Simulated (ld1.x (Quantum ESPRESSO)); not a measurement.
# A TM potential for rhodium, from input to tests, part 2 of 2

Do these settings give a usable potential? It is generated, then checked for transferability, scattering, ghosts and hardness.

ld1.x (Quantum ESPRESSO) 7.5; PBE, scalar-relativistic. Step numbers count through all parts.

## (3) Transferability test

The input, Rh.test.in:

```
 &input
   title='Rh', zed=45., rel=1, dft='PBE', iswitch=2,
   config='[Kr] 4d8 5s1 5p0'
 /
 &test
   file_pseudo='Rh.UPF', nconf=8,
   configts(1)='4d8 5s1 5p0',
   configts(2)='4d8 5s0 5p0',
   configts(3)='4d7 5s0 5p0',
   configts(4)='4d6 5s0 5p0',
   configts(5)='4d8 5s0.5 5p0',
   configts(6)='4d7 5s1 5p1',
   configts(7)='4d7 5s2 5p0',
   configts(8)='4d7 5s1 5p0'
 /
```

On the command line:

```sh
$ ld1.x < Rh.test.in > Rh.test.out
```

Rh.test.out, the pseudopotential blocks, each with the warnings that came before it:

```text
     ---------------------- Testing the pseudopotential ----------------------

     Rh
     scalar relativistic calculation

     atomic number is 45.00   valence charge is  9.00
     dft =PBE   lsd =0 sic =0 latt =0  beta=0.20 tr2=1.0E-14
     mesh =1233 r(mesh) =  98.82371 xmin = -7.00 dx = 0.01250

     n l     nl             e AE (Ry)        e PS (Ry)    De AE-PS (Ry)
     3 2     4D   1( 8.00)       -0.43659       -0.43658       -0.00001
     1 0     5S   1( 1.00)       -0.31604       -0.31604        0.00000
     2 1     5P   1( 0.00)       -0.06254       -0.06254        0.00000

     eps = 3.3E-15  iter = 12

     Etot =   -9568.237171 Ry,   -4784.118586 Ha, -130182.498677 eV
     Etotps =   -64.751420 Ry,     -32.375710 Ha,    -880.987951 eV

     Ekin =      43.363493 Ry,      21.681746 Ha,     589.990372 eV
     Encl =    -119.360339 Ry,     -59.680169 Ha,   -1623.980143 eV
     Ehrt =      42.453478 Ry,      21.226739 Ha,     577.608991 eV
     Ecxc =     -31.594494 Ry,     -15.797247 Ha,    -429.864993 eV
     (Ecc =     -19.693883 Ry,      -9.846941 Ha,    -267.948923 eV)
     Epseu=       0.386443 Ry,       0.193221 Ha,       5.257822 eV

     ---------------------- End of pseudopotential test ----------------------

     ---------------------- Testing the pseudopotential ----------------------

     Rh
     scalar relativistic calculation

     atomic number is 45.00   valence charge is  9.00
     dft =PBE   lsd =0 sic =0 latt =0  beta=0.20 tr2=1.0E-14
     mesh =1233 r(mesh) =  98.82371 xmin = -7.00 dx = 0.01250

     n l     nl             e AE (Ry)        e PS (Ry)    De AE-PS (Ry)
     3 2     4D   1( 8.00)       -0.99835       -0.99654       -0.00180
     1 0     5S   1( 0.00)       -0.79233       -0.79466        0.00233
     2 1     5P   1( 0.00)       -0.45522       -0.45781        0.00259

     eps = 8.6E-16  iter = 10

     Etot =   -9567.688836 Ry,   -4783.844418 Ha, -130175.038199 eV
     Etotps =   -64.202004 Ry,     -32.101002 Ha,    -873.512758 eV
     dEtot_ae =       0.548335 Ry
     dEtot_ps =       0.549417 Ry,   Delta E=      -0.001082 Ry

     Ekin =      44.074518 Ry,      22.037259 Ha,     599.664372 eV
     Encl =    -114.600348 Ry,     -57.300174 Ha,   -1559.217171 eV
     Ehrt =      37.626192 Ry,      18.813096 Ha,     511.930425 eV
     Ecxc =     -31.302366 Ry,     -15.651183 Ha,    -425.890384 eV
     (Ecc =     -19.693883 Ry,      -9.846941 Ha,    -267.948923 eV)

     ---------------------- End of pseudopotential test ----------------------

     Warning: n=2, l=1 expected 0 nodes, found 1
     ---------------------- Testing the pseudopotential ----------------------

     Rh
     scalar relativistic calculation

     atomic number is 45.00   valence charge is  9.00
     dft =PBE   lsd =0 sic =0 latt =0  beta=0.20 tr2=1.0E-14
     mesh =1233 r(mesh) =  98.82371 xmin = -7.00 dx = 0.01250

     n l     nl             e AE (Ry)        e PS (Ry)    De AE-PS (Ry)
     3 2     4D   1( 7.00)       -1.89203       -1.89982        0.00779  !
     1 0     5S   1( 0.00)       -1.44603       -1.44865        0.00262
     2 1     5P   1( 0.00)       -1.01309       -1.01309        0.00000

     eps = 8.2E-16  iter = 10

     Etot =   -9566.254826 Ry,   -4783.127413 Ha, -130155.527503 eV
     Etotps =   -62.765973 Ry,     -31.382987 Ha,    -853.974574 eV
     dEtot_ae =       1.982345 Ry
     dEtot_ps =       1.985447 Ry,   Delta E=      -0.003102 Ry

     Ekin =      42.122693 Ry,      21.061347 Ha,     573.108439 eV
     Encl =    -105.171768 Ry,     -52.585884 Ha,   -1430.934807 eV
     Ehrt =      30.679058 Ry,      15.339529 Ha,     417.409853 eV
     Ecxc =     -30.395957 Ry,     -15.197978 Ha,    -413.558059 eV
     (Ecc =     -19.693883 Ry,      -9.846941 Ha,    -267.948923 eV)

     ---------------------- End of pseudopotential test ----------------------

     Warning: n=1, l=0 expected 0 nodes, found 1
     ---------------------- Testing the pseudopotential ----------------------

     Rh
     scalar relativistic calculation

     atomic number is 45.00   valence charge is  9.00
     dft =PBE   lsd =0 sic =0 latt =0  beta=0.20 tr2=1.0E-14
     mesh =1233 r(mesh) =  98.82371 xmin = -7.00 dx = 0.01250

     n l     nl             e AE (Ry)        e PS (Ry)    De AE-PS (Ry)
     3 2     4D   1( 6.00)       -2.90402       -2.93522        0.03121  !
     1 0     5S   1( 0.00)       -2.18179       -2.42387        0.24207  !
     2 1     5P   1( 0.00)       -1.66334       -1.66334        0.00000

     eps = 2.3E-15  iter =  7

     Etot =   -9563.865762 Ry,   -4781.932881 Ha, -130123.022630 eV
     Etotps =   -60.358460 Ry,     -30.179230 Ha,    -821.218688 eV
     dEtot_ae =       4.371409 Ry
     dEtot_ps =       4.392960 Ry,   Delta E=      -0.021551 Ry

     Ekin =      39.148243 Ry,      19.574121 Ha,     532.638978 eV
     Encl =     -93.998917 Ry,     -46.999459 Ha,   -1278.920424 eV
     Ehrt =      23.769128 Ry,      11.884564 Ha,     323.395459 eV
     Ecxc =     -29.276914 Ry,     -14.638457 Ha,    -398.332702 eV
     (Ecc =     -19.693883 Ry,      -9.846941 Ha,    -267.948923 eV)

     ---------------------- End of pseudopotential test ----------------------

     ---------------------- Testing the pseudopotential ----------------------

     Rh
     scalar relativistic calculation

     atomic number is 45.00   valence charge is  9.00
     dft =PBE   lsd =0 sic =0 latt =0  beta=0.20 tr2=1.0E-14
     mesh =1233 r(mesh) =  98.82371 xmin = -7.00 dx = 0.01250

     n l     nl             e AE (Ry)        e PS (Ry)    De AE-PS (Ry)
     3 2     4D   1( 8.00)       -0.70578       -0.70478       -0.00099
     1 0     5S   1( 0.50)       -0.54557       -0.54644        0.00087
     2 1     5P   1( 0.00)       -0.24778       -0.24855        0.00077

     eps = 2.6E-16  iter = 10

     Etot =   -9568.022625 Ry,   -4784.011312 Ha, -130179.579625 eV
     Etotps =   -64.536631 Ry,     -32.268316 Ha,    -878.065599 eV
     dEtot_ae =       0.214546 Ry
     dEtot_ps =       0.214789 Ry,   Delta E=      -0.000243 Ry

     Ekin =      43.698315 Ry,      21.849158 Ha,     594.545866 eV
     Encl =    -117.084191 Ry,     -58.542096 Ha,   -1593.011579 eV
     Ehrt =      40.079504 Ry,      20.039752 Ha,     545.309432 eV
     Ecxc =     -31.453330 Ry,     -15.726665 Ha,    -427.944358 eV
     (Ecc =     -19.693883 Ry,      -9.846941 Ha,    -267.948923 eV)
     Epseu=       0.223071 Ry,       0.111536 Ha,       3.035040 eV

     ---------------------- End of pseudopotential test ----------------------

     BEWARE! Errors in PS-KS equations
     ---------------------- Testing the pseudopotential ----------------------

     Rh
     scalar relativistic calculation

     atomic number is 45.00   valence charge is  9.00
     dft =PBE   lsd =0 sic =0 latt =0  beta=0.20 tr2=1.0E-14
     mesh =1233 r(mesh) =  98.82371 xmin = -7.00 dx = 0.01250

     n l     nl             e AE (Ry)        e PS (Ry)    De AE-PS (Ry)
     3 2     4D   1( 7.00)       -0.75514       -1.23419        0.47906  !
     1 0     5S   1( 1.00)       -0.46857       -0.88918        0.42060  !
     2 1     5P   1( 1.00)       -0.15402       -0.15402        0.00000

     eps = 3.7E-16  iter = 26

     Etot =   -9567.750666 Ry,   -4783.875333 Ha, -130175.879442 eV
     Etotps =   -64.084696 Ry,     -32.042348 Ha,    -871.916713 eV
     dEtot_ae =       0.486505 Ry
     dEtot_ps =       0.666724 Ry,   Delta E=      -0.180219 Ry

     Ekin =      41.380955 Ry,      20.690477 Ha,     563.016568 eV
     Encl =    -111.016590 Ry,     -55.508295 Ha,   -1510.457658 eV
     Ehrt =      35.742840 Ry,      17.871420 Ha,     486.306106 eV
     Ecxc =     -30.793344 Ry,     -15.396672 Ha,    -418.964782 eV
     (Ecc =     -19.693883 Ry,      -9.846941 Ha,    -267.948923 eV)
     Epseu=       0.601443 Ry,       0.300722 Ha,       8.183053 eV

     ---------------------- End of pseudopotential test ----------------------

     ---------------------- Testing the pseudopotential ----------------------

     Rh
     scalar relativistic calculation

     atomic number is 45.00   valence charge is  9.00
     dft =PBE   lsd =0 sic =0 latt =0  beta=0.20 tr2=1.0E-14
     mesh =1233 r(mesh) =  98.82371 xmin = -7.00 dx = 0.01250

     n l     nl             e AE (Ry)        e PS (Ry)    De AE-PS (Ry)
     3 2     4D   1( 7.00)       -0.63794       -0.64763        0.00969  !
     1 0     5S   1( 2.00)       -0.39088       -0.38803       -0.00285
     2 1     5P   1( 0.00)       -0.09687       -0.09565       -0.00122

     eps = 9.1E-15  iter = 10

     Etot =   -9568.054978 Ry,   -4784.027489 Ha, -130180.019809 eV
     Etotps =   -64.563731 Ry,     -32.281866 Ha,    -878.434314 eV
     dEtot_ae =       0.182193 Ry
     dEtot_ps =       0.187689 Ry,   Delta E=      -0.005495 Ry

     Ekin =      41.053834 Ry,      20.526917 Ha,     558.565864 eV
     Encl =    -116.132319 Ry,     -58.066160 Ha,   -1580.060696 eV
     Ehrt =      40.725166 Ry,      20.362583 Ha,     554.094118 eV
     Ecxc =     -31.157322 Ry,     -15.578661 Ha,    -423.916956 eV
     (Ecc =     -19.693883 Ry,      -9.846941 Ha,    -267.948923 eV)
     Epseu=       0.946909 Ry,       0.473455 Ha,      12.883356 eV

     ---------------------- End of pseudopotential test ----------------------

     ---------------------- Testing the pseudopotential ----------------------

     Rh
     scalar relativistic calculation

     atomic number is 45.00   valence charge is  9.00
     dft =PBE   lsd =0 sic =0 latt =0  beta=0.20 tr2=1.0E-14
     mesh =1233 r(mesh) =  98.82371 xmin = -7.00 dx = 0.01250

     n l     nl             e AE (Ry)        e PS (Ry)    De AE-PS (Ry)
     3 2     4D   1( 7.00)       -1.22684       -1.23419        0.00735  !
     1 0     5S   1( 1.00)       -0.89115       -0.88918       -0.00197
     2 1     5P   1( 0.00)       -0.52302       -0.65872        0.13570  !

     eps = 1.3E-16  iter =  9

     Etot =   -9567.419378 Ry,   -4783.709689 Ha, -130171.372032 eV
     Etotps =   -63.930672 Ry,     -31.965336 Ha,    -869.821106 eV
     dEtot_ae =       0.817793 Ry
     dEtot_ps =       0.820748 Ry,   Delta E=      -0.002955 Ry

     Ekin =      41.534978 Ry,      20.767489 Ha,     565.112171 eV
     Encl =    -111.016590 Ry,     -55.508295 Ha,   -1510.457652 eV
     Ehrt =      35.742839 Ry,      17.871420 Ha,     486.306103 eV
     Ecxc =     -30.793343 Ry,     -15.396672 Ha,    -418.964781 eV
     (Ecc =     -19.693883 Ry,      -9.846941 Ha,    -267.948923 eV)
     Epseu=       0.601443 Ry,       0.300722 Ha,       8.183053 eV

     ---------------------- End of pseudopotential test ----------------------
```

1 test gave no usable energy difference (4d7 5s1 5p1).

Excitation and ionisation energies from 4d8 5s1 5p0, with the error of the potential. A star marks tests that logged a warning.

| valence configuration | charge | ΔE all-electron (eV) | error AE − PS (meV) |
| --- | --- | --- | --- |
| 4d8 5s0 5p0 | +1 | 7.460 | -15 |
| 4d7 5s0 5p0 * | +2 | 26.971 | -42 |
| 4d6 5s0 5p0 * | +3 | 59.476 | -293 |
| 4d8 5s0.5 5p0 | +0.5 | 2.919 | -3.3 |
| 4d7 5s2 5p0 | 0 | 2.479 | -75 |
| 4d7 5s1 5p0 | +1 | 11.127 | -40 |

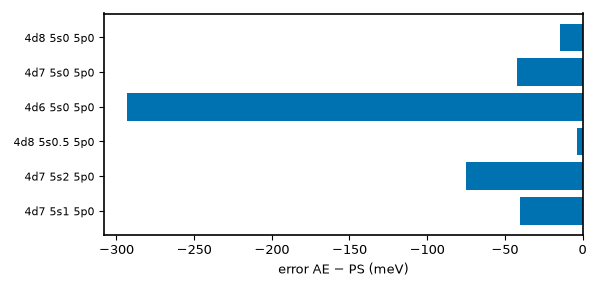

Error of the potential in each test configuration.

## (4) Logarithmic derivatives

Taken from the files of the generation run. The phase is arctan(r·u′/u) with u = r·R, unwrapped, with energies in Ry. A pole is an energy at which the radial function vanishes at the test radius. The pseudo phase is shifted by a multiple of π to meet the all-electron one at the reference energy. Levels narrower than the energy grid can be missing from the poles. The last column is the largest difference on the grid between −1 and +1 Ry.

| channel | radius (bohr) | reference (Ry) | poles AE | poles PS | window around the reference with phases within 0.05 rad (Ry) | largest difference near zero (rad) |
| --- | --- | --- | --- | --- | --- | --- |
| s | 4.54 | -0.32 | -0.11, 2.21 | -0.11, 2.01, 4.21 | below 0.7 | 0.190 |
| p | 4.54 | -0.06 | 0.41, 2.85 | 0.40, 2.56 | below 1.1 | 0.015 |
| d | 4.54 | -0.44 | -0.42, 1.35, 4.09 | -0.42, 1.35, 4.08 | the whole range | 0.000 |

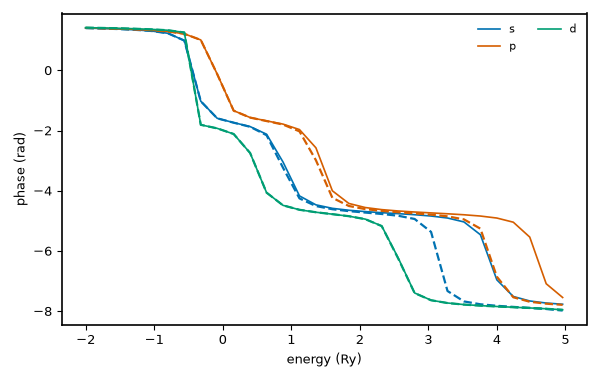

All-electron (solid) and pseudo (dashed) phases against energy.

## (5) Cutoff and ghost test in a Bessel basis

A separate test, outside the generator: the pseudo-atom's Hamiltonian at the reference potential is diagonalised in spherical Bessel functions j_l(qr) that vanish at 20 bohr, with q² up to the cutoff.

All-electron valence levels (Ry): 5s -0.3160, 5p -0.0625, 4d -0.4366. The lowest levels of each channel (Ry) by cutoff; the last column sums, over occupied levels, occupation times the distance from the level at 400 Ry. A positive value at high cutoff is not a bound level.

| cutoff (Ry) | s #1 | s #2 | p #1 | p #2 | d #1 | f #1 | Σ f·Δε (mRy) |
| --- | --- | --- | --- | --- | --- | --- | --- |
| 8 | -3.3448 | -0.3125 | -0.0625 | 0.0539 | 0.0496 | 0.1092 | 3893.0 |
| 12 | -5.9276 | -0.3143 | -0.0625 | 0.0536 | 0.0222 | 0.1092 | 3672.0 |
| 21 | -8.1920 | -0.3160 | -1.3926 | -0.0625 | -0.1974 | 0.1092 | 1913.2 |
| 30 | -8.6477 | -0.3160 | -2.0869 | -0.0625 | -0.3342 | 0.1092 | 819.0 |
| 45 | -8.7945 | -0.3160 | -2.3548 | -0.0625 | -0.4223 | 0.1092 | 114.6 |
| 55 | -8.8023 | -0.3160 | -2.3786 | -0.0625 | -0.4339 | 0.1092 | 21.7 |
| 60 | -8.8025 | -0.3160 | -2.3824 | -0.0625 | -0.4354 | 0.1092 | 9.8 |
| 80 | -8.8029 | -0.3160 | -2.3847 | -0.0625 | -0.4365 | 0.1092 | 0.5 |
| 100 | -8.8035 | -0.3160 | -2.3848 | -0.0625 | -0.4365 | 0.1092 | 0.3 |
| 400 | -8.8038 | -0.3160 | -2.3851 | -0.0625 | -0.4366 | 0.1092 | 0.0 |

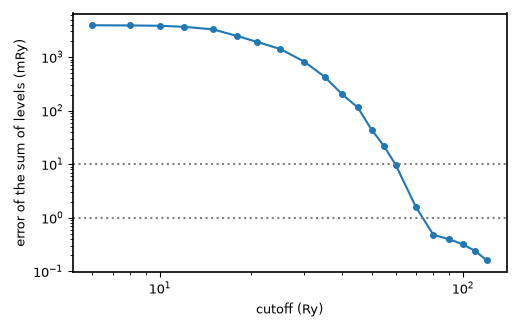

Occupation-weighted error of the valence levels against the cutoff; the dotted lines mark 10 and 1 mRy.

The sum stays within 10 mRy from 60 Ry and within 1 mRy from 80 Ry. The sum leaves out empty levels, which can need more. Ghost test: ghost states, bound below the all-electron valence or empty levels of the same l: s at -119.8 eV, p at -32.5 eV.

## (6) Summary of results

The summary covers parts 1 to 2.

| quantity | value |
| --- | --- |
| cutoffs for 10 and 1 mRy, occupied levels | 60 Ry and 80 Ry |
| bound ghosts | s at -119.78 eV, p at -32.45 eV |
| largest test error (AE − PS) | -293 meV, for 4d6 5s0 5p0 (one of 3 tests with a warning) (1 test unsolved) |
| largest phase difference near zero energy, channels read | 0.190 rad |

**Reading.** It has a bound ghost (s, p), a state that the atom doesn't have, and that rules the file out. The worst unpolarised test, 4d6 5s0 5p0, is off by 293 meV on 59.5 eV; by total energies transferability rates as poor. That test lies far up in energy; among those under 40 eV, nearer to bonding, the largest error is 75 meV. Of the tests 1 gave no usable energy difference, which is a warning in itself. The potential is of middling hardness: the looser tolerance needs 60 Ry. The slowest occupied level is 4d: taken alone it needs 70 Ry to come within 1 mRy, against 15 Ry for 5s. Near zero energy the largest phase difference among the channels read is 0.19 rad, in the s channel. All of this concerns the isolated atom, not yet a solid.

The run behind this needed 1.6 s on one thread of Arm Neoverse V1. The machine was shared with other jobs, which can slow a run.
